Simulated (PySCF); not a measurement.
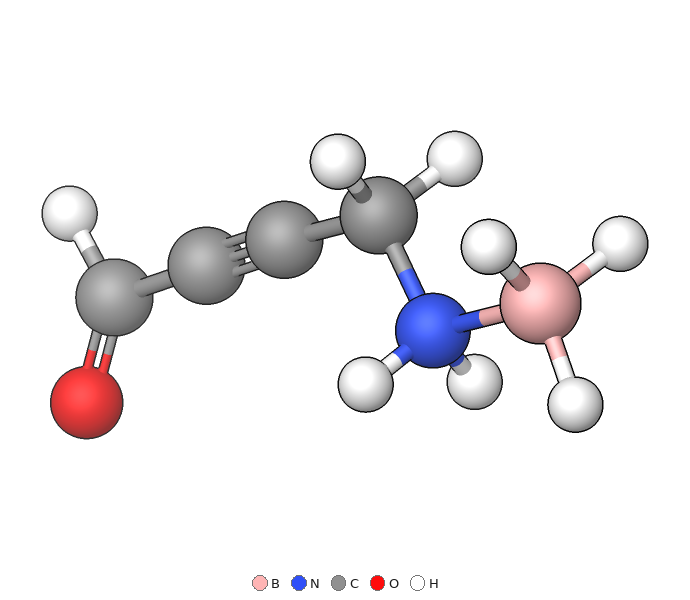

Rendered structure (ball-and-stick style). Double and triple bonds are drawn as two and three sticks.

Computed geometry: GFN2-xTB optimisation. No frequency run is at hand to confirm it as a minimum.

Describe the molecule.

It has 15 atoms: 4 carbon, 8 hydrogen, 1 boron, 1 nitrogen and 1 oxygen (C4H8BNO). SMILES: `[BH3-][NH2+]CC#CC=O`. It has no ring. Among its groups: aldehyde, alkyne, B–H bond. This geometry has Cs symmetry. Coordination: 1 B tetrahedral; 1 N tetrahedral; 1 C tetrahedral; 2 C linear; 1 C trigonal planar.

More results for the same structure follow; atom numbers are the same in all pictures, views and colours differ.

## Shape

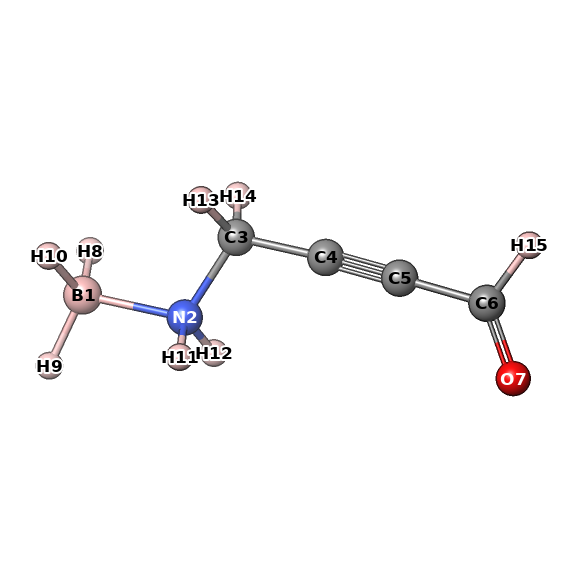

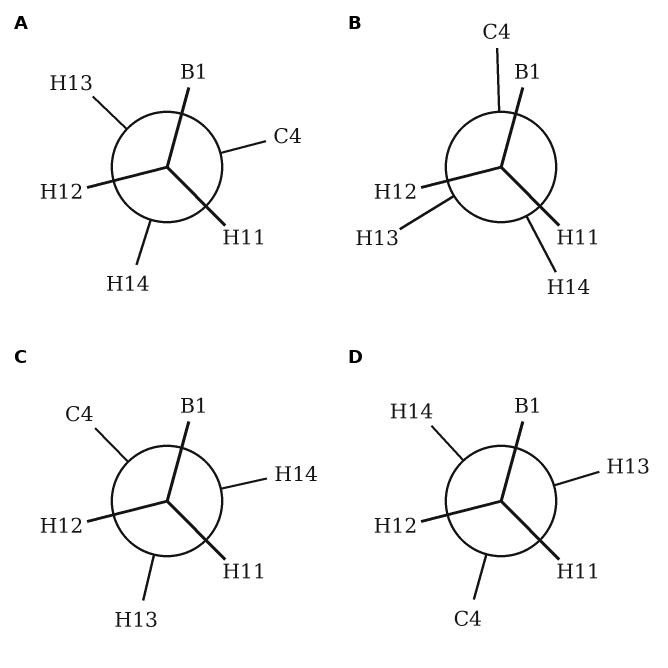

Depth is shown by fading: the farther an atom, the more it takes the colour of the background. Bonds that would overlap in a projection are set slightly apart. No frequency run is at hand to confirm it as a minimum.

Question: Which Newman projection shows the view along N2–C3, with N2 in front?

Answer: D. The torsion angle B1–N2–C3–C4 is 180°, antiperiplanar (anti).

## Quadrupole coupling

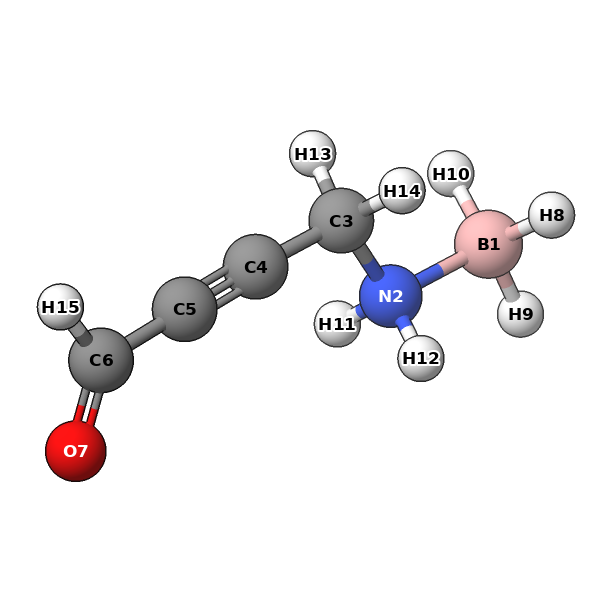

No frequency run is at hand to confirm it as a minimum. Electric field gradients from the ground-state density, B3LYP/pcJ-1 (PySCF 2.14.0), non-relativistic apart from any core potentials.

Give the largest field-gradient component, the quadrupole coupling constant and the asymmetry for 11B at B1 (Q = 40.59 mb), 14N at N2 (Q = 20.44 mb), 17O at O7 (Q = −25.6 mb), 2H at H8 (Q = 2.86 mb), 2H at H9 (Q = 2.86 mb).

```tsv
atom	V_zz (a.u.)	e²qQ/h (MHz)	η
B1	0.280	2.67	0.02
N2	−0.631	−3.03	0.35
O7	−2.135	12.84	0.55
H8	0.219	0.147	0.12
H9	0.220	0.148	0.11
```

## Spin–spin coupling

No frequency run is at hand to confirm it as a minimum. Level of theory: B3LYP/pcJ-1 indirect spin-spin coupling, non-relativistic, gas phase (PySCF 2.14.0). Isotopes: 11B, 13C, 1H, 15N, 17O.

Give the spin–spin coupling constants of these pairs, with the number of bonds between them: B1/H12, B1/H11, N2/C4, N2/C5.

| pair | bonds apart | J (Hz) |
| --- | --- | --- |
| B1, H12 | 2 | −2.9 |
| B1, H11 | 2 | −2.9 |
| N2, C4 | 2 | 1.7 |
| N2, C5 | 3 | −0.9 |

## Electronic properties

No frequency run is at hand to confirm it as a minimum. Method: B3LYP/pcJ-1, gas phase (PySCF 2.14.0).

Question: Estimate the LUMO energy (Kohn–Sham orbital).

Answer: −2.65 eV.

Question: Give the HOMO energy (Kohn–Sham orbital) at this level.

Answer: −7.96 eV.

Question: Give the dipole moment at this level.

Answer: 3.47 D.

The geometry is semi-empirical. Around B such bond lengths and angles can be off by a tenth of an ångström or more and by several degrees, and values that hang on the shape move with them.

The B3LYP/pcJ-1 indirect spin-spin coupling run behind this (15 atoms in its input) took 73 s of wall time on one thread of Arm Neoverse V1, with a peak memory of 1 GiB. The host was shared with other jobs, which can slow a run.
